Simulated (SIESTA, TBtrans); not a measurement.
# Green-function transport: 9 atomic layers of Ge(001), Ge-terminated, between Pd(100) leads (relaxed at zero bias, lead layers held), part 2 of 3

A study of how the conductance of 9 atomic layers of Ge(001), Ge-terminated, between Pd(100) leads (relaxed at zero bias, lead layers held) changes with the level of theory. The current runs along the third cell vector; the first and last atoms are layers of the leads.

SIESTA 5.4.2 and TBtrans 5.4.2; PBE, numerical atomic orbitals (DZP), PseudoDojo norm-conserving files converted to PSML; other levels are named step by step (the session's first sound run).

So far. Step 2 (Relaxation with the leads held): The path lists 6 of the run's 7 geometries; the energy of the last one is missing from the table. From the first geometry to the last the energy changes by -0.585 eV. Step 3 (Bulk run of the lead): SIESTA lists orbital radii in bohr. The longest on the lead's atoms, 7.50 bohr, is 3.97 Å, so two such orbitals overlap up to 7.94 Å; the nearest atoms of layers two apart are 10.05 Å apart.

In doubt: a PseudoDojo file used here is known to give poor structures and forces, which bears on pressures, cells, forces and phonons.

## (4) Self-consistent junction, 0 V, case PBE, DZP, periodic

This step: PBE, numerical atomic orbitals (DZP), PseudoDojo norm-conserving files converted to PSML; periodic run of the junction (SIESTA 5.4.2).

System of this step: 9 atomic layers of Ge(001), Ge-terminated, between Pd(100) leads as built, then relaxed. The cell holds 35 atoms: 26 Pd and 9 Ge. Its edges and angles: a = 3.940 Å, b = 3.940 Å, c = 39.103 Å, α = 90.0°, β = 90.0°, γ = 90.0°. Regions: left electrode layer, 8 atoms (8 Pd); scattering region, 19 atoms (10 Pd and 9 Ge); right electrode layer, 8 atoms (8 Pd). The structure's axis is c.

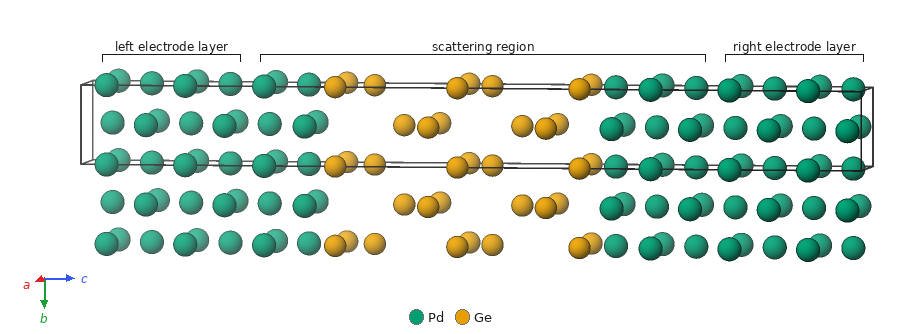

The cell of this step (palladium teal, germanium orange). 1×2×1 cells are drawn. Some periodic images of atoms are drawn too.

The junction runs as a periodic cell, and its Hamiltonian is saved for the transmission.

File DEV.fdf:

```
SystemLabel DEV
NumberOfAtoms 35
NumberOfSpecies 2
%block ChemicalSpeciesLabel
  1 46 Pd
  2 32 Ge
%endblock ChemicalSpeciesLabel
LatticeConstant 1.0 Ang
%block LatticeVectors
  3.940000 0.000000 0.000000
  0.000000 3.940000 0.000000
  0.000000 0.000000 39.102839
%endblock LatticeVectors
AtomicCoordinatesFormat Ang
%block AtomicCoordinatesAndAtomicSpecies
  0.000000 0.000000 0.985000 1
  1.970000 1.970000 0.985000 1
  1.970000 0.000000 2.955000 1
  0.000000 1.970000 2.955000 1
  0.000000 0.000000 4.925000 1
  1.970000 1.970000 4.925000 1
  1.970000 0.000000 6.895000 1
  0.000000 1.970000 6.895000 1
  -0.000000 -0.000000 8.880189 1
  1.970000 1.970000 8.861121 1
  1.970000 0.000000 10.833040 1
  -0.000000 1.970000 10.913089 1
  -0.000000 -0.000000 12.443626 2
  1.970000 -0.000000 14.131383 2
  1.970000 1.970000 15.607892 2
  -0.000000 1.970000 17.104482 2
  -0.000000 0.000000 18.566730 2
  1.970000 0.000000 20.028501 2
  1.970000 1.970000 21.525251 2
  0.000000 1.970000 23.001742 2
  -0.000000 -0.000000 24.689595 2
  1.970000 0.000000 26.220535 1
  -0.000000 1.970000 26.299346 1
  -0.000000 -0.000000 28.253820 1
  1.970000 1.970000 28.273118 1
  1.970000 -0.000000 30.244956 1
  0.000000 1.970000 30.230237 1
  0.000000 0.000000 32.207839 1
  1.970000 1.970000 32.207839 1
  1.970000 0.000000 34.177839 1
  0.000000 1.970000 34.177839 1
  0.000000 0.000000 36.147839 1
  1.970000 1.970000 36.147839 1
  1.970000 0.000000 38.117839 1
  0.000000 1.970000 38.117839 1
%endblock AtomicCoordinatesAndAtomicSpecies
XC.Functional GGA
XC.Authors PBE
PAO.BasisSize DZP
PAO.EnergyShift 0.01 Ry
PAO.SplitNorm 0.15
Mesh.Cutoff 300 Ry
ElectronicTemperature 300 K
Spin non-polarized
MaxSCFIterations 200
SCF.MustConverge true
SCF.DM.Tolerance 0.0001
SCF.H.Tolerance 0.001 eV
SCF.Mixer.Method Pulay
SCF.Mixer.Weight 0.05
SCF.Mixer.History 10
WriteMullikenPop 1
%block kgrid.MonkhorstPack
  8 0 0 0.0
  0 8 0 0.0
  0 0 2 0.0
%endblock kgrid.MonkhorstPack
%block TS.Elecs
  Left
  Right
%endblock TS.Elecs
%block TS.Elec.Left
  HS ELEC.TSHS
  DM-init bulk
  chemical-potential Left
  semi-inf-direction -A3
  electrode-position 1
  bulk true
  Eta 0.0001 eV
  Out-of-core false
  tbt.Out-of-core false
%endblock TS.Elec.Left
%block TS.Elec.Right
  HS ELEC.TSHS
  DM-init bulk
  chemical-potential Right
  semi-inf-direction +A3
  electrode-position end -1
  bulk true
  Eta 0.0001 eV
  Out-of-core false
  tbt.Out-of-core false
%endblock TS.Elec.Right
%block TS.ChemPots
  Left
  Right
%endblock TS.ChemPots
%block TS.ChemPot.Left
  mu V/2
  contour.eq
    begin
      C-Left
      T-Left
    end
%endblock TS.ChemPot.Left
%block TS.Contour.C-Left
  part circle
  from -110.0 eV + V/2 to -10 kT + V/2
  points 40
  method g-legendre
%endblock TS.Contour.C-Left
%block TS.Contour.T-Left
  part tail
  from prev to inf
  points 10
  method g-fermi
%endblock TS.Contour.T-Left
%block TS.ChemPot.Right
  mu -V/2
  contour.eq
    begin
      C-Right
      T-Right
    end
%endblock TS.ChemPot.Right
%block TS.Contour.C-Right
  part circle
  from -110.0 eV - V/2 to -10 kT - V/2
  points 40
  method g-legendre
%endblock TS.Contour.C-Right
%block TS.Contour.T-Right
  part tail
  from prev to inf
  points 10
  method g-fermi
%endblock TS.Contour.T-Right
TS.Elecs.Neglect.Principal true
TS.Contours.Eq.Pole 2.5 eV
%block TS.Contours.nEq
  neq
%endblock TS.Contours.nEq
%block TS.Contour.nEq.neq
  part line
  from -|V|/2 - 5 kT to |V|/2 + 5 kT
  delta 0.02 eV
  method mid-rule
%endblock TS.Contour.nEq.neq
Diag.ParallelOverK true
SaveElectrostaticPotential true
DM.UseSaveDM true
SolutionMethod diagon
TS.HS.Save true
```

Started as:

```bash
$ OMP_NUM_THREADS=1 mpirun -n 4 siesta DEV.fdf > periodic.scf0.out
```

Log:

```text
[set-up: chosen lines alone; mixer, timer, moment and ruler lines and repeats of a warning are left out throughout]
                           *  WELCOME TO SIESTA  *
reinit: Reading from file DEV.fdf
reinit: System Label: DEV
Semicore shell(s) with  8 electrons included in the valence for Pd
Semicore shell(s) with 10 electrons included in the valence for Ge
# WARNING: This information might be incomplete!
siesta: System type = bulk
initatomlists: Number of atoms, orbitals, and projectors:     35   656   630
redata: Spin configuration                          = none
redata: Mesh Cutoff                                 =   300.0000 Ry
redata: Max. number of SCF Iter                     =      200
Total number of electrons:   594.000000
siesta: k-grid: Number of k-points = 77
Attempting to read DM from file... Failed...
InitMesh: MESH = 48 x 48 x 432 = 995328
InitMesh: Mesh cutoff (required, used) =   300.000   337.328 Ry
[...]
iscf     Eharris(eV)        E_KS(eV)     FreeEng(eV)     dDmax    Ef(eV) dHmax(eV)
   scf:    1  -117054.770241  -117518.148946  -117518.273001  0.966798 -4.776273 94.725431
   scf:    2   -42032.272872   -93688.826777   -93688.912492  1.021669 -2.598756**********
   scf:    3  -111979.628800  -117264.742039  -117264.836377  0.990540 -4.310435140.971701
   scf:    4  -117730.238733  -117687.867292  -117687.988339  0.195072 -4.631014 15.742067
   scf:    5  -117688.699856  -117688.309018  -117688.430108  0.001704 -4.631321 15.480049
   scf:    6  -117684.580931  -117686.776671  -117686.896575  0.015870 -4.625498 17.088475
   scf:    7  -117690.548023  -117692.944992  -117693.069684  0.086978 -4.694418  8.868770
   scf:    8  -117694.297472  -117694.124745  -117694.249637  0.018806 -4.716741  7.432520
   scf:    9  -117695.269357  -117695.123900  -117695.249031  0.020251 -4.744269  4.945306
   scf:   10  -117694.703002  -117696.183382  -117696.312154  0.069769 -4.899691  6.701561
   scf:   11  -117697.313553  -117696.976970  -117697.104797  0.015803 -4.943635  2.033281
   scf:   12  -117697.072500  -117697.059970  -117697.187641  0.007769 -4.959415  0.619861
   scf:   13  -117697.039514  -117697.061381  -117697.189553  0.010809 -4.966995  1.037323
   scf:   14  -117697.080832  -117697.073327  -117697.201758  0.003754 -4.966172  0.722953
   scf:   15  -117697.086416  -117697.085519  -117697.214796  0.010918 -4.963754  0.243617
   scf:   16  -117697.087486  -117697.087829  -117697.217602  0.005808 -4.964108  0.143544
   scf:   17  -117697.088168  -117697.088185  -117697.218095  0.001897 -4.963626  0.089452
   scf:   18  -117697.088194  -117697.088250  -117697.218253  0.000848 -4.964025  0.059202
   scf:   19  -117697.088296  -117697.088305  -117697.218366  0.000649 -4.963707  0.035534
   scf:   20  -117697.088238  -117697.088306  -117697.218379  0.000139 -4.963930  0.041885
   scf:   21  -117697.088400  -117697.088382  -117697.218501  0.000374 -4.963736  0.024229
   scf:   22  -117697.088373  -117697.088390  -117697.218570  0.000458 -4.963225  0.024744
   scf:   23  -117697.088334  -117697.088373  -117697.218578  0.000318 -4.963288  0.016330
   scf:   24  -117697.088375  -117697.088376  -117697.218602  0.000211 -4.963111  0.008703
   scf:   25  -117697.088363  -117697.088371  -117697.218608  0.000100 -4.963019  0.010964
   scf:   26  -117697.088330  -117697.088352  -117697.218617  0.000147 -4.962896  0.009585
   scf:   27  -117697.088342  -117697.088349  -117697.218624  0.000157 -4.962834  0.004918
   scf:   28  -117697.088324  -117697.088337  -117697.218626  0.000123 -4.962788  0.002869
   scf:   29  -117697.088318  -117697.088328  -117697.218626  0.000049 -4.962713  0.003452
   scf:   30  -117697.088319  -117697.088323  -117697.218627  0.000039 -4.962699  0.002368
   scf:   31  -117697.088318  -117697.088321  -117697.218627  0.000068 -4.962656  0.001496
   scf:   32  -117697.088307  -117697.088314  -117697.218627  0.000046 -4.962596  0.001010
   scf:   33  -117697.088300  -117697.088307  -117697.218628  0.000101 -4.962523  0.000493
   scf:   34  -117697.088303  -117697.088305  -117697.218628  0.000040 -4.962500  0.000433
SCF Convergence by DM+H criterion
max |DM_out - DM_in|         :     0.0000396063
max |H_out - H_in|      (eV) :     0.0004331514
SCF cycle converged after 34 iterations
[...]
siesta: E_KS(eV) =          -117697.0883
[...]
Max    0.336735    constrained
[...]
siesta: Final energy (eV):
siesta:  Band Struct. =  -18121.677528
siesta:       Kinetic =   48550.540449
siesta:       Hartree =  144476.367112
siesta:         Edftu =       0.000000
siesta:       Eso     =       0.000000
siesta:    Ext. field =       0.000000
siesta:         Exch. =  -19176.513933
siesta:         Corr. =   -1129.882347
siesta:     Bulk bias =       0.000000
siesta:   Exch.-corr. =  -20306.396280
siesta:  Ion-electron = -339687.257531
siesta:       Ion-ion =   49269.657944
siesta:       Ekinion =       0.000000
siesta: D3 dispersion =       0.000000
siesta:         Total = -117697.088305
siesta:         Fermi =      -4.962500
[...]
WARNING: BASIS_ENTHALPY and BASIS_HARRIS_ENTHALPY files are deprecated. They will be removed in future releases.
[...]
Job completed
Job completed
```

Run time: 15 min. Hardware: 4 MPI ranks of Arm Neoverse V1, shared host; peak memory 1.7 GiB.

Numbers from this step:

```yaml
free_energy: -117697.2186 eV
fermi_energy: -4.963 eV
orbitals: 656
lead_step: 0.01042 eV
```

This run is periodic; the leads' self-energies come in only at the next step. Counted from each run's Fermi level, the end layer's on-site energies lie 0.010 eV from those of the bulk electrode, a small step on average. The largest force on an atom between the electrode layers is 0.34 eV/Å.

## (5) T(E) at 0 V, case PBE, DZP, periodic

This step: PBE, numerical atomic orbitals (DZP), PseudoDojo norm-conserving files converted to PSML; Hamiltonian of the periodic cell between leads' self-energies (TBtrans 5.4.2).

T(E) comes from the Green function of the saved Hamiltonian with both leads attached, energy by energy.

File TBT.fdf:

```
TS.Voltage 0 eV
TBT.HS DEV.TSHS
%block TBT.k
  14 0 0 0.0
  0 14 0 0.0
  0 0 1 0.0
%endblock TBT.k
%block TBT.Contour.line
  from -1.02 eV to 1.02 eV
  delta 0.04 eV
  method mid-rule
%endblock TBT.Contour.line
TBT.T.Bulk true
TBT.DOS.Gf true
TBT.T.Eig 0
TBT.Elecs.Eta 0.0001 eV
%include DEV.fdf
```

Started as:

```bash
$ OMP_NUM_THREADS=1 mpirun -n 4 tbtrans TBT.fdf > periodic.tbt0.out
```

Log:

```text
[set-up: chosen lines alone; mixer, timer, moment and ruler lines and repeats of a warning are left out throughout]
                           *  WELCOME TO TBtrans  *
reinit: Reading from file TBT.fdf
reinit: System Label: DEV
tbt: Number of transport k-points = 100
tbt: Electronic temperature (reference)             =  300.0000 K
tbt: No applied bias
tbt:           >> Electrodes <<
tbt: >> Left
tbt:   Chemical shift                               =    0.000000 eV
tbt:   Electronic temperature                       =  300.000000 K
tbt:   Electrode self-energy imaginary Eta          =  0.1000E-03 eV
tbt: >> Right
tbt:   Chemical shift                               =    0.000000 eV
tbt:   Electronic temperature                       =  300.000000 K
tbt:   Electrode self-energy imaginary Eta          =  0.1000E-03 eV
ts:              >> TBtrans contour <<
 Left principal cell is perfect!
 Right principal cell is perfect!
Region (19): [A]-device
  [ 9 -- 27 ]
  [ 1 -- 8 ]
  [ 9 -- 14 ]
  [ 28 -- 35 ]
  [ 21 -- 27 ]
Region (4): [TRI] device region
tbt: [memory] sum of electrode and sparse: 15.830 MB
tbt: Estimated file size of DEV.TBT.nc: 12.831 MB
[...]
Currents (ensure entire Fermi function window):
Left -> Right, V [V] / I [A]:  0.00000     V /  0.00000     A
Left -> Right, V [V] / P [W]:  0.00000     V /  0.00000     W
```

Wall time 8.5 min (4 MPI ranks); peak memory 0.25 GiB.

This step gave:

* transmission at the Fermi level: 0.2320
* open channels of the lead: 3.163
* conductance: 0.2363 G₀
* conductance per area: 1.18e14 S/m²

One spin. The transmission by energy, zero at the Fermi level:

| energy (eV) | transmission |
| --- | --- |
| -1.000 | 0.333 |
| -0.920 | 0.321 |
| -0.800 | 0.302 |
| -0.720 | 0.290 |
| -0.600 | 0.334 |
| -0.560 | 0.338 |
| -0.520 | 0.333 |
| -0.400 | 0.295 |
| -0.320 | 0.303 |
| -0.280 | 0.329 |
| -0.200 | 0.300 |
| -0.120 | 0.287 |
| 0.000 | 0.232 |
| 0.120 | 0.227 |
| 0.200 | 0.131 |
| 0.320 | 0.143 |
| 0.400 | 0.162 |
| 0.480 | 0.150 |
| 0.600 | 0.177 |
| 0.720 | 0.173 |
| 0.800 | 0.167 |
| 0.880 | 0.222 |
| 1.000 | 0.213 |

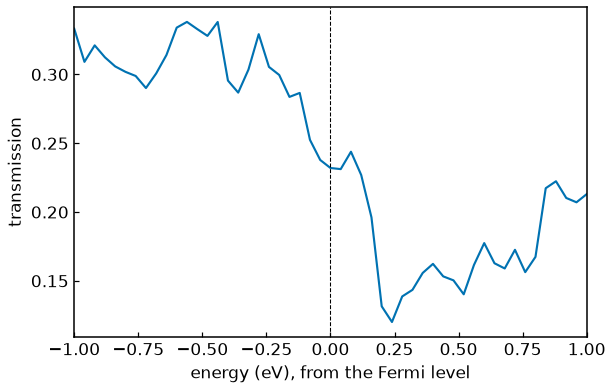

Transmission, plotted against energy.

At the mean Fermi level; k in fractions of b1, b2. Transmission by k, the first 40 of 100 rows:

| k1 | k2 | weight | t |
| --- | --- | --- | --- |
| -0.4286 | 0 | 0.0102 | 0.627 |
| -0.3571 | 0 | 0.0102 | 0.7419 |
| -0.2857 | 0 | 0.0102 | 0.06167 |
| -0.2143 | 0 | 0.0102 | 0.3657 |
| -0.1429 | 0 | 0.0102 | 0.289 |
| -0.07143 | 0 | 0.0102 | 0.7081 |
| 0 | 0 | 0.005102 | 0.7253 |
| 0.5 | 0 | 0.005102 | 0.5583 |
| -0.4286 | 0.07143 | 0.0102 | 0.7124 |
| -0.3571 | 0.07143 | 0.0102 | 0.03612 |
| -0.2857 | 0.07143 | 0.0102 | 0.7346 |
| -0.2143 | 0.07143 | 0.0102 | 0.5252 |
| -0.1429 | 0.07143 | 0.0102 | 0.2236 |
| -0.07143 | 0.07143 | 0.0102 | 1.144 |
| 0 | 0.07143 | 0.0102 | 0.7229 |
| 0.07143 | 0.07143 | 0.0102 | 1.144 |
| 0.1429 | 0.07143 | 0.0102 | 0.2236 |
| 0.2143 | 0.07143 | 0.0102 | 0.5252 |
| 0.2857 | 0.07143 | 0.0102 | 0.7346 |
| 0.3571 | 0.07143 | 0.0102 | 0.03612 |
| 0.4286 | 0.07143 | 0.0102 | 0.7124 |
| 0.5 | 0.07143 | 0.0102 | 0.5974 |
| -0.4286 | 0.1429 | 0.0102 | 0.02624 |
| -0.3571 | 0.1429 | 0.0102 | 0.01052 |
| -0.2857 | 0.1429 | 0.0102 | 0.1116 |
| -0.2143 | 0.1429 | 0.0102 | 0.2616 |
| -0.1429 | 0.1429 | 0.0102 | 0.8 |
| -0.07143 | 0.1429 | 0.0102 | 0.234 |
| 0 | 0.1429 | 0.0102 | 0.299 |
| 0.07143 | 0.1429 | 0.0102 | 0.234 |
| 0.1429 | 0.1429 | 0.0102 | 0.8 |
| 0.2143 | 0.1429 | 0.0102 | 0.2616 |
| 0.2857 | 0.1429 | 0.0102 | 0.1116 |
| 0.3571 | 0.1429 | 0.0102 | 0.01052 |
| 0.4286 | 0.1429 | 0.0102 | 0.02624 |
| 0.5 | 0.1429 | 0.0102 | 0.04038 |
| -0.4286 | 0.2143 | 0.0102 | 2.21e-4 |
| -0.3571 | 0.2143 | 0.0102 | 0.001422 |
| -0.2857 | 0.2143 | 0.0102 | 0.01143 |
| -0.2143 | 0.2143 | 0.0102 | 0.08055 |

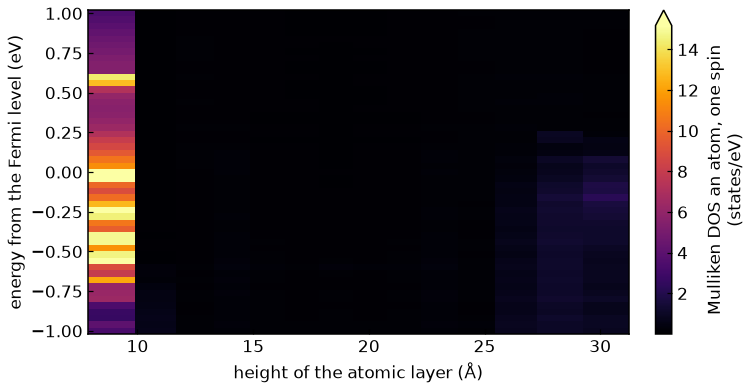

Mulliken DOS an atom, one spin over height of the atomic layer and energy from the Fermi level.

One spin. The open channels of the lead by energy, zero at the Fermi level:

```
energy (eV)  open channels of the lead
     -1.000                       4.45
     -0.920                       4.53
     -0.800                       4.30
     -0.720                       4.36
     -0.600                       4.65
     -0.520                       4.45
     -0.400                       4.77
     -0.320                       4.73
     -0.200                       4.65
     -0.120                       4.61
      0.000                       3.16
      0.120                       1.98
      0.200                       1.68
      0.320                       1.19
      0.400                       1.23
      0.480                       1.31
      0.600                       1.29
      0.720                       1.33
      0.800                       1.33
      0.880                       1.45
      1.000                       1.45
```

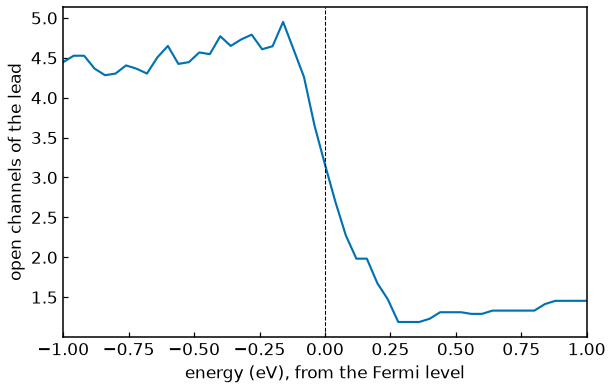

Open channels of the lead against energy.

One spin; device region. Table of density of states, device by energy, zero at the Fermi level; read off at these points:

```
energy (eV)  density of states, device (states/eV)
     -1.000                                   14.9
     -0.880                                   12.7
     -0.760                                   20.4
     -0.680                                   31.5
     -0.640                                   22.8
     -0.560                                   42.6
     -0.520                                   35.0
     -0.440                                   37.3
     -0.400                                   36.5
     -0.280                                   36.2
     -0.240                                   42.3
     -0.160                                   29.8
     -0.040                                   40.7
      0.000                                   36.2
      0.040                                   27.4
      0.160                                   19.8
      0.280                                   14.3
      0.400                                   12.5
      0.520                                   15.7
      0.640                                   12.1
      0.760                                   11.3
      0.880                                   9.73
      1.000                                   8.19
```

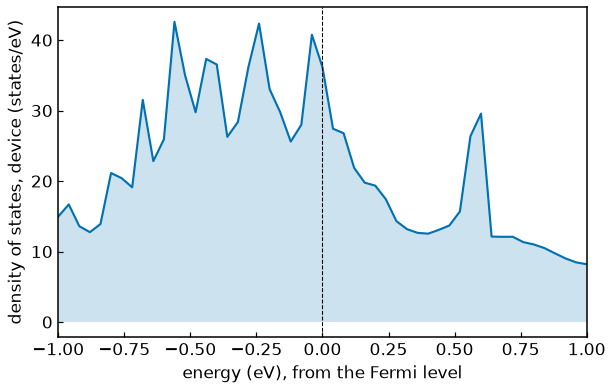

Density of states, device, plotted against energy.

The conductance is 0.236 G0. The layers next to the electrodes carry up to 171 times the density of states of their neighbours, as a mean over the energy window, which a clean join to the bulk electrodes would not give, so these densities of states aren't the junction's own. In two junctions of this kind that were run again with their own Hamiltonian in the electrode layers, the excess vanished and the conductance moved by 4 and 5 % (one of them with a smaller broadening too); single k-points can move more. By hand: With G0 = 2e²/h = 77.48 µS, G = 0.236 × 77.48 µS = 18.3 µS, a resistance of 54.6 kΩ a cell. Per area that is a resistance of 0.00848 Ω µm², or 7.85 fΩ m² once the contact resistance of the lead's 3.189 channels (thermal mean) is taken off.

## (6) Self-consistent junction, 0 V, case basis SZP

This step: PBE, numerical atomic orbitals (SZP), PseudoDojo norm-conserving files converted to PSML; periodic run of the junction (SIESTA 5.4.2).

Changed here: basis SZP. A smaller basis is cheaper as a rule and a larger one more complete; the conductance shows what that is worth. The electrode was run again at this level first.

Changes to DEV.fdf since step 4:

```diff
@@ -53,3 +53,3 @@
 XC.Authors PBE
-PAO.BasisSize DZP
+PAO.BasisSize SZP
 PAO.EnergyShift 0.01 Ry
@@ -84,3 +84,3 @@
   Eta 0.0001 eV
-  Out-of-core false
+  Out-of-core true
   tbt.Out-of-core false
@@ -95,3 +95,3 @@
   Eta 0.0001 eV
-  Out-of-core false
+  Out-of-core true
   tbt.Out-of-core false
```

Started as:

```bash
$ OMP_NUM_THREADS=1 mpirun -n 4 siesta DEV.fdf > szp.scf0.out
```

Log:

```text
[...]
initatomlists: Number of atoms, orbitals, and projectors:     35   464   630
siesta: k-grid: Number of k-points = 77
Attempting to read DM from file... Failed...
InitMesh: MESH = 48 x 48 x 432 = 995328
[...]
iscf     Eharris(eV)        E_KS(eV)     FreeEng(eV)     dDmax    Ef(eV) dHmax(eV)
[...]
scf:   30  -117686.313295  -117686.313295  -117686.446868  0.000007 -5.249945  0.002161
   scf:   31  -117686.313290  -117686.313293  -117686.446868  0.000029 -5.249929  0.002261
   scf:   32  -117686.313287  -117686.313290  -117686.446868  0.000031 -5.249898  0.002469
   scf:   33  -117686.313285  -117686.313288  -117686.446868  0.000020 -5.249850  0.000891
[...]
SCF Convergence by DM+H criterion
max |DM_out - DM_in|         :     0.0000201649
max |H_out - H_in|      (eV) :     0.0008913258
SCF cycle converged after 33 iterations
siesta:         Total = -117686.313288
siesta:         Fermi =      -5.249850
Job completed
```

Run time: 5.9 min. Hardware: 4 MPI ranks; peak memory 1.4 GiB.

This step gave:

| Item | Value |
| --- | --- |
| free energy | -117686.4469 eV |
| Fermi energy | -5.250 eV |
| orbitals | 464 |
| lead step | 0.01667 eV |

Counted from each run's Fermi level, the end layer's on-site energies lie 0.017 eV from those of the bulk electrode, a small step on average. The largest force on an atom between the electrode layers is 0.39 eV/Å.

[end of part 2 of 3]

[Logs are printed without paths, hosts, clocks, repeated set-up lines and the standing remarks that a program may print on its own settings, such as how far it seeks lower states.]

[Hosts, paths, dates, database ids (printed as entryN), source tags and the programs' standing remarks are cut or masked in the printed files.]

[The hand estimate by Mott's formula is printed only where it lies within 25 % of the full integral.]
